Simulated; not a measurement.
**What a change does: single-point calculation on CHAlClNO**

System: CHAlClNO, SMILES O=C=[N][AlH][Cl].
Method of the first run: RKS wB97M-V/def2-SVP.

The geometry comes from this level: PBE0-D4/def2-TZVP. Text and figures count atoms from 1; the logs count them from 0 in places.

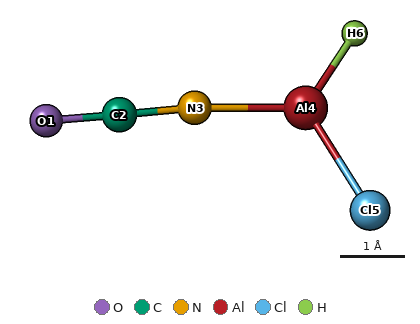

Figure 1. The structure (ball-and-stick view, seen at a tilt; atoms are numbered from 1 in the order of the input). Sticks mark near contacts. Bond lengths as drawn: Al–Cl 2.08 Å, Al–H 1.56 Å, Al–N 1.76 Å, C–N 1.20 Å and C–O 1.16 Å.

Input, the first run:
```yaml
crystal:
  periodic: [false, false, false]
  atoms:
    - {symbol: O, position_ang: [-0.593587, -1.778813, -2.271408]}
    - {symbol: C, position_ang: [-0.424167, -1.086597, -1.351587]}
    - {symbol: N, position_ang: [-0.264019, -0.376865, -0.401556]}
    - {symbol: Al, position_ang: [0.146900, 0.686507, 0.934362]}
    - {symbol: Cl, position_ang: [2.090231, 1.431777, 1.025264]}
    - {symbol: H, position_ang: [-0.913260, 1.060091, 2.018723]}
basis:
  gaussian: {orbitals: def2-SVP}
hamiltonian: {xc: {name: wB97M-V}}
output: {orbitals: {seedname: orbitals}}
```

Hardware: 2 CPU threads, shared host.

Output (the first run):
```
Functional definition: wB97M-V
  parameter omega = 0.3/bohr
  parameter cx = 0.15
  parameter cx01 = 1.007
  parameter cx10 = 0.259
  parameter css00 = 0.443
  parameter css04 = -1.437
  parameter css10 = -4.535
  parameter css20 = -3.390
  parameter css43 = 4.278
  parameter cos00 = 1.000
  parameter cos10 = 1.358
  parameter cos20 = 2.924
  parameter cos21 = -8.812
  parameter cos60 = -1.390
  parameter cos61 = 9.142
  parameter b = 6.0
  parameter c = 0.01
  gx(w, u) = 1 - cx + cx01*u + cx10*w
  gss(w, u) = css00 + css04*u^4 + css10*w + css20*w^2 + css43*w^4*u^3
  gos(w, u) = cos00 + cos10*w + (cos20 + cos21*u)*w^2 + (cos60 + cos61*u)*w^6
  exchange = spin_sum(e_x_unif_sr(omega)*gx(b97_w, b97_u_x)) + cx*exact_x_sr(omega) + exact_x_lr(omega)
  correlation = spin_sum(e_c_pw_mod_same_spin*gss(b97_w, b97_u_same))
      + integral(e_c_pw_mod_opposite_spin*gos(b97_w_opposite, b97_u_opposite)) + vv10(b, c)
784 factors; integrals over basis functions are off by at most 9.7e-4 eV
198 factors; integrals over basis functions are off by at most 1.0e-5 eV
mean field evaluation 1: about -23697.1193 eV, gradient 4.7e1 eV
mean field evaluation 2: about -23697.5707 eV, gradient 4.7e1 eV
mean field evaluation 4: about -23701.2987 eV, gradient 1.7e0 eV
mean field evaluation 8: about -23701.4119 eV, gradient 1.8e-1 eV
mean field evaluation 16: about -23701.4120 eV, gradient 6.9e-5 eV
mean field -23701.41198259 eV, -871.0108249661 hartree, gradient 6.9e-5 eV, S^2 0.000000; 0 other end points of the search recorded, 0 dependent functions left out
reference -23701.41202136 eV, -871.0108263909 hartree; 26, 26 occupied and 57, 57 virtual orbitals, 784 factors
Total energy: -23701.41202136 eV, -871.0108263909 hartree
```

The input of the second run differs as follows (lines with − go, lines with + come):
```diff
-  gaussian: {orbitals: def2-SVP}
+  gaussian: {orbitals: "def2-QZVPP.json"}
```

Predict how the results change.

The total energy of the second run is 294.2 kcal/mol lower, which measures the change of settings and not a stability. The HOMO goes from −10.97 to −11.16 eV. The LUMO goes from 0.34 to −0.01 eV. The basis functions go from 83 to 341.

Output (the second run):
```
Functional definition: wB97M-V
  parameter omega = 0.3/bohr
  parameter cx = 0.15
  parameter cx01 = 1.007
  parameter cx10 = 0.259
  parameter css00 = 0.443
  parameter css04 = -1.437
  parameter css10 = -4.535
  parameter css20 = -3.390
  parameter css43 = 4.278
  parameter cos00 = 1.000
  parameter cos10 = 1.358
  parameter cos20 = 2.924
  parameter cos21 = -8.812
  parameter cos60 = -1.390
  parameter cos61 = 9.142
  parameter b = 6.0
  parameter c = 0.01
  gx(w, u) = 1 - cx + cx01*u + cx10*w
  gss(w, u) = css00 + css04*u^4 + css10*w + css20*w^2 + css43*w^4*u^3
  gos(w, u) = cos00 + cos10*w + (cos20 + cos21*u)*w^2 + (cos60 + cos61*u)*w^6
  exchange = spin_sum(e_x_unif_sr(omega)*gx(b97_w, b97_u_x)) + cx*exact_x_sr(omega) + exact_x_lr(omega)
  correlation = spin_sum(e_c_pw_mod_same_spin*gss(b97_w, b97_u_same))
      + integral(e_c_pw_mod_opposite_spin*gos(b97_w_opposite, b97_u_opposite)) + vv10(b, c)
1290 factors; their error is unknown
271 factors; integrals over basis functions are off by at most 2.1e-5 eV
mean field evaluation 1: about -23709.0718 eV, gradient 5.4e1 eV
mean field evaluation 2: about -23709.5435 eV, gradient 5.4e1 eV
mean field evaluation 4: about -23714.1497 eV, gradient 1.8e0 eV
mean field evaluation 8: about -23714.1597 eV, gradient 6.4e-2 eV
mean field evaluation 16: about -23714.1698 eV, gradient 5.6e-5 eV
mean field -23714.16982050 eV, -871.4796668616 hartree, gradient 5.6e-5 eV, S^2 0.000000; 0 other end points of the search recorded, 0 dependent functions left out
reference -23714.16987832 eV, -871.4796689866 hartree; 26, 26 occupied and 315, 315 virtual orbitals, 1290 factors
Total energy: -23714.16987832 eV, -871.4796689866 hartree
```

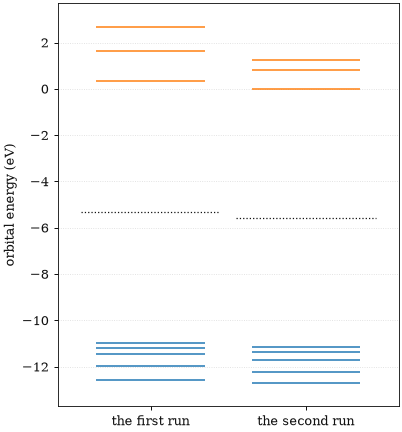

Figure 2. The five highest filled and three lowest empty orbital energies of the two runs; the dotted lines part filled from empty levels. The HOMO–LUMO gap is 11.31 eV in the first run and 11.14 eV in the second run.

The two runs side by side:

```csv
quantity,the first run,the second run
outcome,converged,converged
total energy (hartree),−871.010826,−871.479669
HOMO (eV),−10.97,−11.16
LUMO (eV),0.34,−0.01
basis functions,83,341
wall time (shared host),6 s,19 s
```
